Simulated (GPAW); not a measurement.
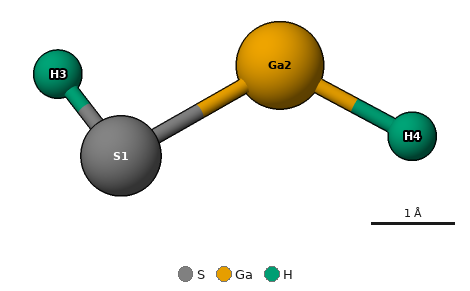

*The structure (ball-and-stick view, seen at an oblique angle; atoms are numbered from 1 in the order of the input). Sticks mark near contacts.*

**Property calculation of GaH2S**

- system: GaH2S, multiplicity 2, SMILES [SH][GaH]
- method: revTPSS/plane waves, UKS, dispersion D3(BJ), scalar-relativistic datasets (GPAW 26.7.0)

The geometry comes from this level: GFN2-xTB.

Input file (run.py)
```python
import numpy as np
from ase import Atoms
from ase.calculators.mixing import SumCalculator
from ase.units import Debye
from dftd3.ase import DFTD3
from gpaw import GPAW, PW

# Atomic positions
atoms = Atoms("SGaHH",
    positions=[[  0.694910,  -1.191660,  -0.046760],
               [ -0.455520,   0.830190,   0.156130],
               [  0.445170,  -1.474500,   1.231470],
               [ -0.684560,   1.835970,  -1.340840]])
atoms.center(vacuum=4.5)
atoms.set_initial_magnetic_moments([0.5, 0.5, 0.0, 0.0])

# Ground state
dft = GPAW(mode=PW(600),
           convergence={"eigenstates": 1e-06},
           occupations={"name": "fermi-dirac", "width": 0.0, "fixmagmom": True},
           symmetry="off",
           xc="revTPSS",
           maxiter=100,
           mixer={"name": "pulay", "beta": 0.1, "nmaxold": 5, "weight": 1.0},
           txt="gs.txt")
atoms.calc = SumCalculator([DFTD3(method="revTPSS", damping="d3bj"), dft])

energy = atoms.get_potential_energy()
print(f"Energy = {energy:.5f} eV")
forces = atoms.get_forces()
print("Forces (eV/Ang)")
for symbol, f in zip(atoms.symbols, forces):
    print(f'{symbol:2} {f[0]:9.4f} {f[1]:9.4f} {f[2]:9.4f}')
dipole = dft.get_dipole_moment(atoms) / Debye
print(f"Dipole = {np.linalg.norm(dipole):.3f} D")
dft.write("gs.gpw")
```

Launched with:
```bash
python3 -u run.py | tee run.out
```

Log
```
Energy = -6.86411 eV
Forces (eV/Ang)
S    -0.2785    0.6759   -0.3284
Ga    0.1090    0.1762   -1.0735
H    -0.0335   -0.1124    0.3702
H     0.2045   -0.7460    1.0296
Dipole = 1.619 D
```

Summary

- outcome: converged
- energy relative to the program's reference atoms: −6.8641 eV
- dispersion energy: −0.002840 hartree
- largest force: 1.288 eV/Å
- dipole moment: 1.62 D
- hardware: 1 thread of Intel Xeon @ 2.70GHz, 189 GiB of memory available, shared host
- wall time: 3.5 min
- peak memory: 0.96 GiB
